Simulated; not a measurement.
AlFH$_{2}$O···NH$_{3}$

The calculation's input:

```
crystal:
  periodic: [false, false, false]
  atoms:
    - { symbol: Al, position_ang: [0.0, 0.0, 0.0] }
    - { symbol: "N", position_ang: [0.0, 0.0, 2.27] }
    - { symbol: H, position_ang: [-0.877, -0.2713, 2.8] }
    - { symbol: H, position_ang: [0.877, 0.2713, 2.8] }
    - { symbol: H, position_ang: [1.351, 0.0, -0.78] }
    - { symbol: O, position_ang: [-1.5415, 0.0, -0.89] }
    - { symbol: H, position_ang: [-2.0512, -0.8467, -0.6815] }
    - { symbol: F, position_ang: [-0.2489, 1.872, 0.6275] }
    - { symbol: H, position_ang: [-0.1681, 1.2645, 1.7547] }
basis:
  gaussian: { orbitals: "6-31G*" }
hamiltonian:
  xc: hf
relax:
  f_tol: 0.15
  max_steps: 25
  restrain:
    - { distance: [0, 7], at: 1.69, k: 30.0 }
    - { distance: [8, 1], at: 1.06, k: 30.0 }
    - { distance: [0, 1], at: 3.12, k: 30.0 }
    - { distance: [8, 7], at: 2.12, k: 30.0 }
output:
  orbitals: {}
```

Run with:

```sh
dft run input.yaml --threads 1 --pin off --max-ram 2048MiB --backend cpu --events-out ev --progress --plain --runs-dir out
```

The fields are those of the run's last geometry, not of the input's.

Not at a stationary point (largest force 1.4 eV/Å).

Level of theory: RHF/6-31G*.

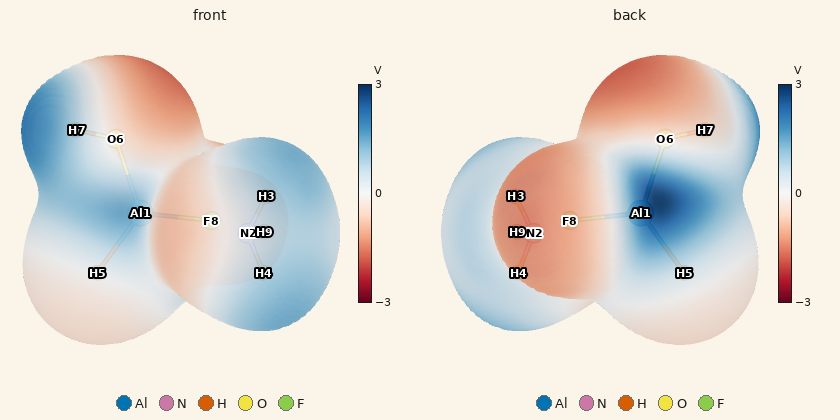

Figure 1. The molecular electrostatic potential painted on the density surface at 0.001 e/bohr³, seen from the front and from behind; red is negative and blue positive.

> Describe the electrostatic potential map.

The most negative region (about −1.7 V, or −39 kcal/mol for a unit charge) lies over O6, the most positive (about +2.6 V, or +60 kcal/mol for a unit charge) over Al1. O6 is a likely acceptor of a hydrogen bond.

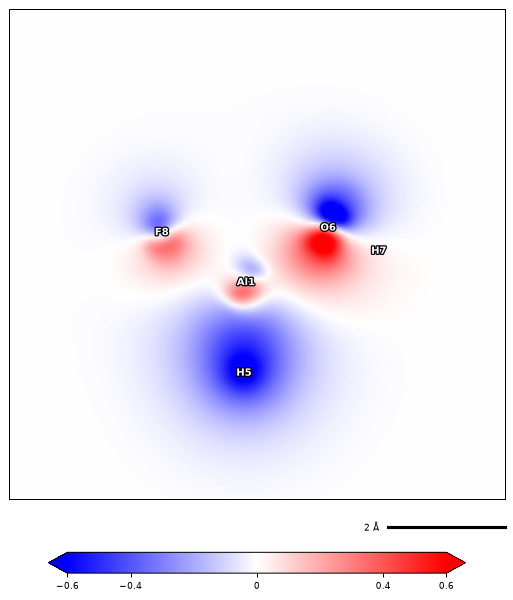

Figure 2. The HOMO−1 on the plane of atoms Al1, O6 and H7 (values in Å⁻³ᐟ²; the overall sign is arbitrary).

> What is the character of this orbital?

Its weight (Hirshfeld) is mainly on H5 (about 40 %), Al1 (about 30 %), O6 (about 20 %) and N2 (about 5 %). Its energy is −12.52 eV.

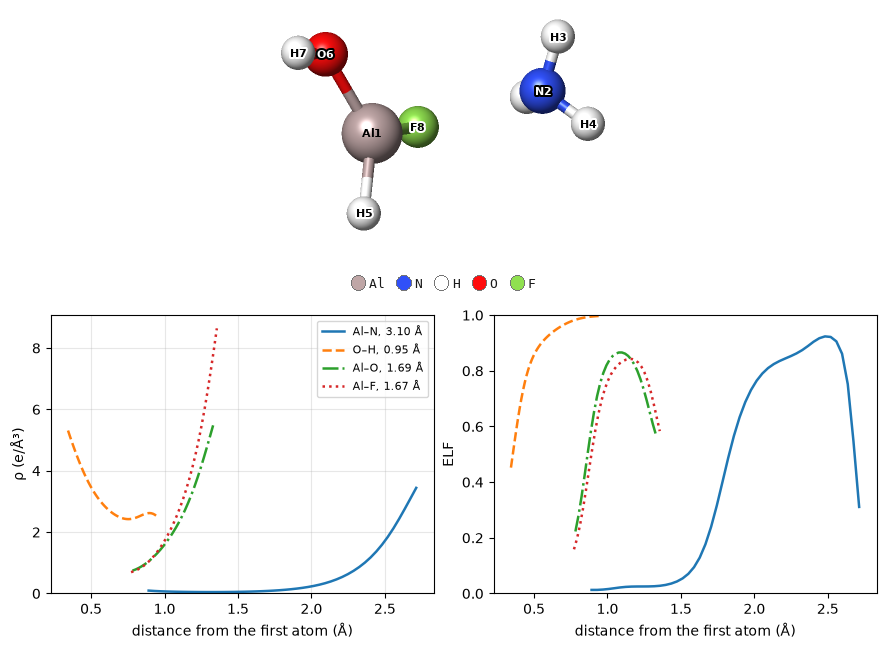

Figure 3. Total electron density and electron localisation function along straight lines between neighbouring atoms. The curves leave out the atomic cores. The structure is drawn too.

> Compare the contacts.

Al1···N2 (3.10 Å): the density falls to about 0.05 e/Å³ on the way; the ELF is about 0.05 at the midpoint.
O–H (0.95 Å): ρ is about 3.7 e/Å³ halfway; the ELF climbs to about 1 towards the hydrogen, as it does in any bond to H (a covalent bond by its length).
Al–O (1.69 Å): ρ at the midpoint is about 0.89 e/Å³; the ELF peaks at about 0.85 in the valence shell of O, 0.6 Å from its nucleus, and is about 0.45 at the midpoint.
Al–F (1.67 Å): ρ is about 0.83 e/Å³ halfway; the ELF peaks at about 0.85 in the valence shell of F, 0.5 Å from its nucleus, and is about 0.30 at the midpoint.

Time and hardware: the run behind this (9 atoms in its input) needed 11 s of wall time on one thread of Intel Xeon 6975P-C (Granite Rapids), with a peak memory of 0.16 GiB. The host was shared with other jobs. The program was a development build.
